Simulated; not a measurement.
**TaN (P-6m2) under uniaxial strain along c**

Aim: how do the optical modes of TaN (P-6m2) shift and split under this strain?

Method: DFT PBEsol, scalar-relativistic, plane waves, PAW; PAW set soft_1.

### 1. Starting point

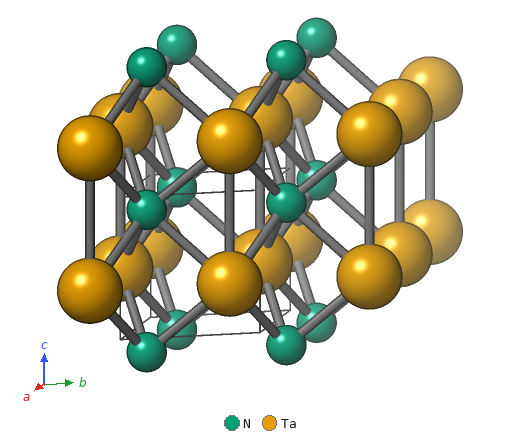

Start, viewed slightly off an axis; nitrogen teal, tantalum orange. 2×2×2 cells are drawn. Some periodic images of atoms are drawn too.

### 2. Bringing the structure to rest

Harmonic phonons are second derivatives at a point where the forces vanish, and they are wanted at zero stress, so atoms and cell are relaxed first.

input.yaml

```yaml
crystal:
  lattice:
    - [2.938, 0.0, 0.0]
    - [-1.469, 2.5443826363, 0.0]
    - [0.0, 0.0, 2.883]
  atoms:
    - { symbol: "N", position: [0.66666667, 0.33333333, 0.0] }
    - { symbol: Ta, position: [0.0, 0.0, 0.5] }
kpoints:
  mp_grid: { grid: [18, 18, 14] }
hamiltonian:
  xc: pbesol
  pseudopotentials: { kind: paw, paw: { folder: soft_1 }, xc_functional: pbe }
scf:
  occupations: { method: gaussian, width: 0.1 }
output:
  forces: true
  stress: true
  eigenvalues: true
relax:
  adjacent_minimum: "off"
  f_tol: 0.005
  max_steps: 80
  cell: { stress_tol: 0.05 }
```

Command:

```
$ dft run input.yaml --threads 4 --pin off --max-ram 10240MiB --backend cpu --events-out ev --progress --plain --runs-dir out
```

Numbers of over 12 decimals in the logs are rounded to 6 here.

What it wrote:

```text
Engine: dft, x86_64-unknown-linux-gnu
Pseudopotentials: kind: paw
Pseudopotential: N, paw, valence charge 5, recommended cutoff 420 eV (normal), soft_1/N.paw
Pseudopotential: Ta, paw, valence charge 13, recommended cutoff 420 eV (normal), soft_1/Ta.paw
Functional definition: PBEsol
  exchange = pbesol_x
  correlation = pbesol_c
Crystal: 2 atoms, lattice volume = 21.552 Å³
Basis set: ecut = 420 eV, 405 PW (Γ), exchange–correlation on 40×40×40 points (8 copies of the dense FFT grid, shifted against one another)
Bands: 13, of which v1, the nominal top of the filled ones, is band 9 counted from 1 (8 counted from 0)
Symmetry: 12 space group operations
Space group: P-6m2 (ITA 187), of the structure as read, at distance tolerance 2.8e-5 Å
k-points: 296 of 4536 (time reversal used)
Non-local potential: N, projectors of the file, l = 0: 2, l = 1: 2, l = 2: 1
Non-local potential: Ta, projectors of the file, l = 0: 3, l = 1: 2, l = 2: 2, l = 3: 1
PAW form: soft (Blöchl's): semilocal exchange-correlation on the pseudo side does not see the compensation charge
PAW frozen core: N, regenerated for the run's functional, and the local potential with it (the file was generated under x = pbe(κ = 0.804, μ = 0.219515), c = pbe(β = 0.066725))
PAW frozen core: Ta, regenerated for the run's functional, and the local potential with it (the file was generated under x = pbe(κ = 0.804, μ = 0.219515), c = pbe(β = 0.066725))
PAW one-centre angular grid: N, 110 points (default); XC on 64 Gauss nodes
PAW one-centre angular grid: Ta, 590 points (default); XC on 64 Gauss nodes
Initial density: superposition of atomic densities (chi_scale 0.1, normalization cell, long waves kept (reshape's long-wave potential 0.00 eV rms))
Initial wavefunctions: pseudopotential atomic-orbital guess
Functional: x = pbesol(κ = 0.804, μ = 0.123457), c = pbesol(β = 0.046)
SCF iter   1: F=—  HF=-10188.575588 eV  |F-HF|=—  |Δ(HF+E_count)|=         —  Δρ=4.82e-2  dr2=2.73e-1  ethr=3.10e-3  ⟨swp⟩=5.1  Hψ=18417  notcnv=0
preconditioner: auto → none  [metal: Δε(μ)=0.057 eV  Ē_g=11.147 eV  σ=0.100 eV  W_gap=0.31  n_scr=8 (ndim 8)  ℏωp=25.3 eV  f_vac=0.000  D(μ)=0.05/eV (n_scr^D=0)  sad-step TF]
SCF iter   2: F=—  HF=-10188.568347 eV  |F-HF|=—  |Δ(HF+E_count)|=   7.24e-3  Δρ=3.02e-2  dr2=1.19e-1  ethr=1.52e-3  ⟨swp⟩=1.0  Hψ=6216  notcnv=0
SCF iter   3: F=—  HF=-10188.555351 eV  |F-HF|=—  |Δ(HF+E_count)|=   1.30e-2  Δρ=1.70e-3  dr2=2.78e-4  ethr=6.59e-4  ⟨swp⟩=2.9  Hψ=6429  notcnv=0
SCF iter   4: F=—  HF=-10188.555428 eV  |F-HF|=—  |Δ(HF+E_count)|=   7.73e-5  Δρ=4.20e-4  dr2=3.04e-5  ethr=1.54e-6  ⟨swp⟩=2.6  Hψ=6379  notcnv=0
SCF iter   5: F=—  HF=-10188.555433 eV  |F-HF|=—  |Δ(HF+E_count)|=   4.48e-6  Δρ=4.78e-5  dr2=3.11e-7  ethr=1.69e-7  ⟨swp⟩=2.0  Hψ=5103  notcnv=0
SCF iter   6: F=-10188.555433 eV  HF=-10188.555433 eV  |F-HF|=2.67e-10  |Δ(HF+E_count)|=   1.24e-8  Δρ=9.17e-6  dr2=5.21e-9  ethr=5.56e-10  ⟨swp⟩=5.9  Hψ=18047  notcnv=0
SCF 1 converged in 6 iterations: F = -10188.555433 eV  dr2 = 5.21e-9
  greatest PAW one-centre occupation: 0.999 electrons in one spin orbital (limit 2), on the Ta atom at site 1 (counted from 0), in its partial waves of l = 0
relax step   1: F+E_penalty+E_count = -10188.55543255 eV  Δ(F+E_penalty+E_count) = +0.000e0 eV  max|allowed force component| = 1.110e-16 eV/Å  Δτ_max = 0.0000 Å  P = -4.926 GPa  Ω = 21.552 Å³  (6 SCF iters, dr2 threshold 1.00e-7 eV, accepted)
Crystal: 2 atoms, lattice volume = 21.066 Å³
Initial density: handed on by an earlier stage of this run
Initial wavefunctions: those handed on with the density
iter 1 solved again at ethr=9.39e-6 eV; its pass at ethr=3.10e-3 eV (dr2=1.69e-3 eV) is discarded
SCF iter   1: F=—  HF=-10188.558523 eV  |F-HF|=—  |Δ(HF+E_count)|=         —  Δρ=3.00e-3  dr2=1.63e-3  ethr=9.39e-6  ⟨swp⟩=2.1  Hψ=25159  notcnv=0
preconditioner: auto → none  [metal: Δε(μ)=0.069 eV  Ē_g=11.267 eV  σ=0.100 eV  W_gap=0.37  n_scr=8 (ndim 8)  ℏωp=25.6 eV  f_vac=0.000  D(μ)=0.05/eV (n_scr^D=0)]
SCF iter   2: F=—  HF=-10188.558049 eV  |F-HF|=—  |Δ(HF+E_count)|=   4.75e-4  Δρ=8.56e-4  dr2=1.26e-4  ethr=9.07e-6  ⟨swp⟩=2.2  Hψ=4993  notcnv=0
SCF iter   3: F=—  HF=-10188.558027 eV  |F-HF|=—  |Δ(HF+E_count)|=   2.19e-5  Δρ=1.78e-4  dr2=3.49e-6  ethr=6.99e-7  ⟨swp⟩=2.1  Hψ=4889  notcnv=0
iter 4 did not close the SCF: its close was put off for the readings that it lacked (scf_convergence_deferred on its scf_iter line)
SCF iter   4: F=-10188.558027 eV  HF=-10188.558027 eV  |F-HF|=2.58e-8  |Δ(HF+E_count)|=   1.76e-7  Δρ=1.79e-5  dr2=4.58e-8  ethr=1.94e-8  ⟨swp⟩=1.7  Hψ=4470  notcnv=0
iter 5 did not close the SCF: its close was put off for the readings that it lacked (scf_convergence_deferred on its scf_iter line)
SCF iter   5: F=-10188.558027 eV  HF=-10188.558027 eV  |F-HF|=8.20e-10  |Δ(HF+E_count)|=   1.75e-8  Δρ=2.77e-6  dr2=1.39e-9  ethr=2.55e-10  ⟨swp⟩=2.5  Hψ=6250  notcnv=0
SCF iter   6: F=-10188.558027 eV  HF=-10188.558027 eV  |F-HF|=3.27e-11  |Δ(HF+E_count)|=  3.06e-10  Δρ=4.83e-7  dr2=3.81e-11  ethr=7.72e-12  ⟨swp⟩=1.5  Hψ=10691  notcnv=0
SCF 2 converged in 6 iterations: F = -10188.558027 eV  dr2 = 3.81e-11
relax step   2: F+E_penalty+E_count = -10188.55802719 eV  Δ(F+E_penalty+E_count) = -2.595e-3 eV  max|allowed force component| = 2.220e-16 eV/Å  Δτ_max = 0.0000 Å  P = +3.148 GPa  Ω = 21.066 Å³  energy of the carried Pulay correction = +8.492e-4 eV  (6 SCF iters, dr2 threshold 2.00e-7 eV, accepted)
Crystal: 2 atoms, lattice volume = 21.250 Å³
iter 1 solved again at ethr=2.25e-6 eV; its pass at ethr=3.10e-3 eV (dr2=4.04e-4 eV) is discarded
SCF iter   1: F=—  HF=-10188.560662 eV  |F-HF|=—  |Δ(HF+E_count)|=         —  Δρ=1.50e-3  dr2=4.34e-4  ethr=2.25e-6  ⟨swp⟩=2.0  Hψ=24445  notcnv=0
preconditioner: auto → none  [metal: Δε(μ)=0.074 eV  Ē_g=11.189 eV  σ=0.100 eV  W_gap=0.40  n_scr=8 (ndim 8)  ℏωp=25.5 eV  f_vac=0.000  D(μ)=0.05/eV (n_scr^D=0)]
SCF iter   2: F=—  HF=-10188.560515 eV  |F-HF|=—  |Δ(HF+E_count)|=   1.47e-4  Δρ=4.64e-4  dr2=3.05e-5  ethr=2.25e-6  ⟨swp⟩=2.5  Hψ=5509  notcnv=0
SCF iter   3: F=—  HF=-10188.560514 eV  |F-HF|=—  |Δ(HF+E_count)|=   9.88e-7  Δρ=9.93e-5  dr2=7.60e-7  ethr=1.69e-7  ⟨swp⟩=2.4  Hψ=5339  notcnv=0
iter 4 did not close the SCF: its close was put off for the readings that it lacked (scf_convergence_deferred on its scf_iter line)
SCF iter   4: F=-10188.560514 eV  HF=-10188.560514 eV  |F-HF|=2.03e-9  |Δ(HF+E_count)|=   9.07e-8  Δρ=6.23e-6  dr2=4.54e-9  ethr=4.22e-9  ⟨swp⟩=1.2  Hψ=4014  notcnv=0
iter 5 did not close the SCF: its close was put off for the readings that it lacked (scf_convergence_deferred on its scf_iter line)
SCF iter   5: F=-10188.560514 eV  HF=-10188.560514 eV  |F-HF|=1.26e-10  |Δ(HF+E_count)|=   1.66e-9  Δρ=1.04e-6  dr2=1.82e-10  ethr=2.52e-11  ⟨swp⟩=2.0  Hψ=6120  notcnv=0
SCF iter   6: F=-10188.560514 eV  HF=-10188.560514 eV  |F-HF|=5.46e-12  |Δ(HF+E_count)|=  3.64e-11  Δρ=1.64e-7  dr2=2.15e-12  ethr=1.01e-12  ⟨swp⟩=1.0  Hψ=10157  notcnv=0
SCF 3 converged in 6 iterations: F = -10188.560514 eV  dr2 = 2.15e-12
relax step   3: F+E_penalty+E_count = -10188.56051384 eV  Δ(F+E_penalty+E_count) = -2.487e-3 eV  max|allowed force component| = 1.295e-16 eV/Å  Δτ_max = 0.0000 Å  P = +0.110 GPa  Ω = 21.250 Å³  energy of the carried Pulay correction = +5.229e-4 eV  (6 SCF iters, dr2 threshold 2.00e-7 eV, accepted)
[...]
relax step   4: F+E_penalty+E_count = -10188.56056880 eV  Δ(F+E_penalty+E_count) = -5.497e-5 eV  max|allowed force component| = 2.035e-16 eV/Å  Δτ_max = 0.0000 Å  P = -0.007 GPa  Ω = 21.255 Å³  energy of the carried Pulay correction = +5.157e-4 eV  (6 SCF iters, dr2 threshold 2.00e-7 eV, accepted)
Initial wavefunctions: pseudopotential atomic-orbital guess (no wavefunctions were taken with the density)
iter 1 solved again at ethr=4.38e-8 eV; its pass at ethr=3.10e-3 eV (dr2=7.88e-6 eV) is discarded
SCF iter   1: F=—  HF=-10188.560081 eV  |F-HF|=—  |Δ(HF+E_count)|=         —  Δρ=5.85e-5  dr2=1.04e-7  ethr=4.38e-8  ⟨swp⟩=3.2  Hψ=29846  notcnv=0
SCF iter   2: F=—  HF=-10188.560088 eV  |F-HF|=—  |Δ(HF+E_count)|=   7.57e-6  Δρ=2.79e-5  dr2=1.86e-8  ethr=5.78e-10  ⟨swp⟩=2.3  Hψ=5647  notcnv=0
SCF iter   3: F=—  HF=-10188.560088 eV  |F-HF|=—  |Δ(HF+E_count)|=   2.94e-8  Δρ=3.14e-6  dr2=2.35e-10  ethr=1.04e-10  ⟨swp⟩=2.1  Hψ=5307  notcnv=0
iter 4 did not close the SCF: its close was put off for the readings that it lacked (scf_convergence_deferred on its scf_iter line)
SCF iter   4: F=-10188.560088 eV  HF=-10188.560088 eV  |F-HF|=3.64e-12  |Δ(HF+E_count)|=  5.20e-10  Δρ=2.13e-7  dr2=3.32e-12  ethr=1.30e-12  ⟨swp⟩=2.1  Hψ=5729  notcnv=0
iter 5 did not close the SCF: its close was put off for the readings that it lacked (scf_convergence_deferred on its scf_iter line)
SCF iter   5: F=-10188.560088 eV  HF=-10188.560088 eV  |F-HF|=3.64e-12  |Δ(HF+E_count)|=    0.00e0  Δρ=4.07e-8  dr2=1.65e-13  ethr=1.00e-12  ⟨swp⟩=1.0  Hψ=3848  notcnv=0
iter 6 did not close the SCF: its close was put off for the readings that it lacked (scf_convergence_deferred on its scf_iter line)
SCF iter   6: F=-10188.560088 eV  HF=-10188.560088 eV  |F-HF|=9.09e-12  |Δ(HF+E_count)|=  5.46e-12  Δρ=3.79e-9  dr2=3.42e-15  ethr=1.00e-12  ⟨swp⟩=1.0  Hψ=3848  notcnv=0
iter 7 did not close the SCF: its close was put off for the readings that it lacked (scf_convergence_deferred on its scf_iter line)
SCF iter   7: F=-10188.560088 eV  HF=-10188.560088 eV  |F-HF|=7.28e-12  |Δ(HF+E_count)|=  1.27e-11  Δρ=8.81e-10  dr2=7.50e-17  ethr=1.00e-12  ⟨swp⟩=1.0  Hψ=3848  notcnv=0
SCF iter   8: F=-10188.560088 eV  HF=-10188.560088 eV  |F-HF|=1.82e-12  |Δ(HF+E_count)|=  7.28e-12  Δρ=2.62e-10  dr2=1.22e-17  ethr=1.00e-12  ⟨swp⟩=2.0  Hψ=10569  notcnv=0
SCF 5 converged in 8 iterations: F = -10188.560088 eV  dr2 = 1.22e-17
relax step   5: F+E_penalty+E_count = -10188.56008843 eV  Δ(F+E_penalty+E_count) = +4.804e-4 eV  max|allowed force component| = 1.665e-16 eV/Å  Δτ_max = 0.0000 Å  P = -0.043 GPa  Ω = 21.255 Å³  stress off target by 4.32e-2 GPa  SCF on the basis re-selected at this cell (its energy is not comparable with the rows above)  (8 SCF iters)
basis re-selected at this cell: Δ(F+E_penalty+E_count) = +4.804e-4 eV, ΔP = -0.036 GPa vs the last step (what re-selecting the basis moved, of the pressure what is left beyond the Pulay correction that the steps carried, after the strain that the cell walked since its last selection, with what the two solves' SCF thresholds leave and, on support functions, any second-order correction that the steps lacked; it is no m [...]
SCF converged after 8 iterations
Free energy (F): -10188.560088 eV
Harris-Foulkes:  -10188.560088 eV  (|F-HF|=1.82e-12)
Internal energy: -10188.559839 eV  (E = F + TS)
E sigma→0 (E₀):  -10188.559963 eV
Entropy (-TS):   -0.000250 eV (-0.125 meV/atom)
Fermi energy:    20.254309 eV
--- Per-component energies (eV) ---
  E_band       = -51.070922
  E_kinetic    = 523.833113
  E_local      = -581.262107  (includes V_loc(G=0)·N_el)
  E_nonlocal   = 26.418140
  E_hartree    = 207.822234
  E_xc         = -379.200911
  E_vxc        = -310.430174  (∫ρ·V_xc dr)
  E_paw        = -8304.610612  (= ΣΔE_a)
  E_vpaw       = -125.275272  (= ΣTr[D̂ρ^β])
  E_aug_tail   = 0.000910  (compensation charges beyond the density's cutoff)
  E_ewald      = -1681.802418
  E_core_change = 0.241812  (= ΣΔE_core)
  E_smearing   = -0.000250  (= −TS)
  E_closure    = 0.000000  (closes the sum)
  Σ components = -10188.560088   (vs F -10188.560088, Δ=0.00e0)
--- Forces (eV/Å), atoms counted from 1 ---
  atom   1  N      0.00000000     0.00000000     0.00000000
  atom   2  Ta    -0.00000000     0.00000000     0.00000000
  max |Σ_I F_I| component: 7.03e-16 eV/Å
--- Stress (GPa, compression-positive) ---
       -0.043213       0.000000      -0.000000
       -0.000000      -0.043213      -0.000000
       -0.000000      -0.000000      -0.042363
  P = ⅓ Tr σ = -0.0429 GPa (-0.429 kbar)
--- Band table (eV; the first three rows and the last of 296) ---
  k-point 0: bands = [... 5 lower, 15.6496, 15.6496, 15.9908, 17.3308, 22.5672, 23.9264, 23.9264, 24.3491]
  k-point 1: bands = [... 5 lower, 15.5908, 15.6924, 15.6924, 17.6639, 22.7539, 23.1826, 23.1826, 24.9012]
  k-point 2: bands = [... 5 lower, 14.7451, 15.8135, 15.8135, 18.3883, 22.2484, 22.2484, 23.2468, 25.2542]
  k-point 295: bands = [... 5 lower, 11.9035, 13.6598, 16.3769, 19.9269, 24.8619, 25.4312, 27.1414, 27.9792]
--- Relaxed structure (4 steps of the walk, 4 accepted, 1 SCFs on fresh bases) ---
  F+E_penalty+E_count = -10188.56008843 eV   max|allowed force component| = 1.665e-16 eV/Å   (the final SCF, on the basis selected at the relaxed cell)
  cell:  # Å, volume = 21.2547 Å³
    - [2.923993, 0.0, 0.0]
    - [-1.461997, 2.532252, 0.0]
    - [0.0, 0.0, 2.870589]
  atoms:
    - { symbol: N, position: [0.666667, 0.333333, 0.0] }
    - { symbol: Ta, position: [1.850371700815422e-17, -1.850371700815424e-17, 0.5] }
```

Wall time 24 s (4 threads of Intel Xeon at 2.50GHz (Skylake/Cascade Lake), shared host); peak memory 0.46 GiB; 86 s of CPU time.

Step by step:

```
step  energy less that of the first step (eV)  largest force component (eV/Å)  pressure (GPa)  volume (Å³)
   1                                   0.0000                          0.0000           -4.93        21.55
   2                                  -0.0026                          0.0000            3.15        21.07
   3                                  -0.0051                          0.0000            0.11        21.25
   4                                  -0.0051                          0.0000           -0.01        21.25
  5*                                  -0.0047                          0.0000           -0.04        21.25
```

Relaxation steps marked * repeat the geometry before them on a plane-wave basis chosen anew for their cell, so energy and pressure can jump there.

The run keeps the 12 symmetry operations that it works with, so distortions that break them were not tested.

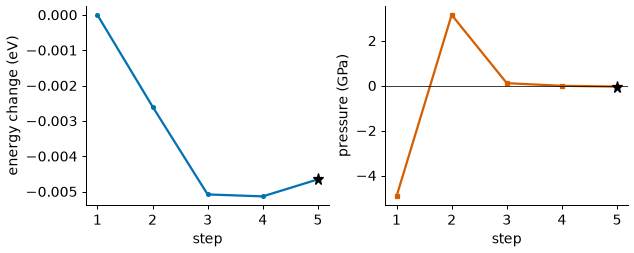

Energy and pressure along the relaxation. Stars mark steps on a basis chosen anew.

```
conventional cell, symmetrised  before  after  change
                         a (Å)   2.938  2.924  -0.5 %
                         b (Å)   2.938  2.924  -0.5 %
                         c (Å)   2.883  2.871  -0.4 %
              volume (Å³/atom)   10.78  10.63  -1.4 %
```

The relaxed structure:

```cif
data_structure
_symmetry_space_group_name_H-M 'P 1'
_symmetry_Int_Tables_number 1
_cell_length_a 2.9240
_cell_length_b 2.9240
_cell_length_c 2.8706
_cell_angle_alpha 90.000
_cell_angle_beta 90.000
_cell_angle_gamma 120.000
_cell_volume 21.25
loop_
_atom_site_label
_atom_site_type_symbol
_atom_site_fract_x
_atom_site_fract_y
_atom_site_fract_z
_atom_site_occupancy
N1 N 0.66667 0.33333 0.00000 1
Ta2 Ta 0.00000 0.00000 0.50000 1
```

Numbers from this step:

```
pressure          : -0.04293 GPa
volume per atom   : 10.63 Å³
gap on the k-mesh : 0 eV
```

In this step the volume went from 10.78 to 10.63 Å³/atom.

### 3. Tight relaxation

Phonons need small forces and stress, so the relaxation is finished with tight tolerances on 18×18×16 k points.

input.yaml, the sections that differ from step 2:

```yaml
crystal:
  lattice:
    - [2.9239930434, 0.0, 0.0]
    - [-1.4619965217, 2.5322522561, 0.0]
    - [0.0, 0.0, 2.8705888219]
  atoms:
    - { symbol: "N", position: [0.6666666667, 0.3333333333, 0.0] }
    - { symbol: Ta, position: [0.0, 0.0, 0.5] }
kpoints:
  mp_grid: { grid: [18, 18, 16] }
scf:
  occupations: { method: methfessel_paxton, width: 0.2 }
relax:
  adjacent_minimum: "off"
  f_tol: 0.001
  max_steps: 60
  cell: { stress_tol: 0.01 }
# hamiltonian, output: as in step 2
```

What it wrote:

```text
[...]
Crystal: 2 atoms, lattice volume = 21.255 Å³
Basis set: ecut = 420 eV, 405 PW (Γ), exchange–correlation on 40×40×40 points (8 copies of the dense FFT grid, shifted against one another)
Bands: 13, of which v1, the nominal top of the filled ones, is band 9 counted from 1 (8 counted from 0)
Symmetry: 12 space group operations
[...]
k-points: 333 of 5184 (time reversal used)
[...]
k-point 332: bands = [... 5 lower, 11.9052, 13.6619, 16.3793, 19.9289, 24.8653, 25.4341, 27.1441, 27.9824]
--- Relaxed structure (3 steps of the walk, 2 accepted, 1 SCFs on fresh bases) ---
[...]
cell:  # Å, volume = 21.2524 Å³
    - [2.923831, 0, 0.0]
    - [-1.461916, 2.532112, 0.0]
    - [0.0, 0.0, 2.870607]
  atoms:
    - { symbol: N, position: [0.666667, 0.333333, 0.0] }
    - { symbol: Ta, position: [-3.7007434155248937e-17, 0, 0.5] }
[key lines of the parts left out:]
SCF converged after 4 iterations
Free energy (F): -10188.559898 eV
Fermi energy:    20.235641 eV
P = ⅓ Tr σ = -0.0032 GPa (-0.032 kbar)
```

The job ended after 21 s (4 threads; peak memory 0.47 GiB; 76 s of CPU time).

Little changed from the start: no atom moved by 0.005 Å and no cell edge by 0.1 %.

Numbers from this step:

| Property | Result |
| --- | --- |
| pressure | -0.003181 GPa |

The forces vanish by symmetry and the pressure is -0.003 GPa, within the tolerances set. The cell now holds 10.63 Å³/atom.

(Continued in part 2 of 2.)

[Logs are printed without paths, hosts, clocks, repeated set-up lines and the standing remarks that a program may print on its own settings, such as how far it seeks lower states.]

[Hosts, paths, dates, database ids (printed as entryN), source tags and the programs' standing remarks are cut or masked in the printed files.]
